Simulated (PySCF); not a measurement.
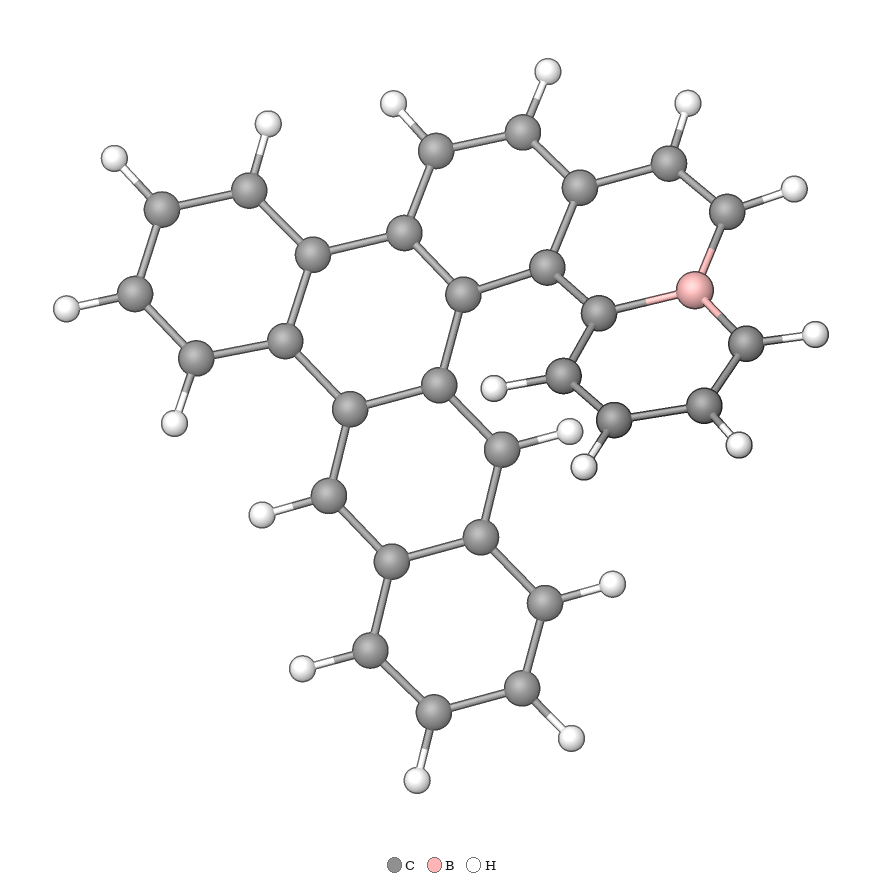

Charge −1, singlet. The computed structure is the end point of a GFN2-xTB optimisation. No frequency run is at hand to confirm it as a minimum. Method: B3LYP/6-31G* in chloroform (IEF-PCM) (PySCF 2.14.0).

What does the calculation give?

The species is C29H18B(-) (`c1ccc2[b-](c1)ccc1ccc3c4ccccc4c4cc5ccccc5cc4c3c12`).
- HOMO energy (Kohn–Sham orbital): −3.58 eV
- LUMO energy (Kohn–Sham orbital): −0.77 eV
- HOMO–LUMO gap: 2.81 eV

The geometry is semi-empirical. Around B such bond lengths and angles can be off by a tenth of an ångström or more and by several degrees, and values that hang on the shape move with them.

The PySCF run behind this (48 atoms in its input) took 3 min (wall time) on 2 threads of AMD EPYC, with a peak memory of 1.7 GiB. The host was shared with other jobs.
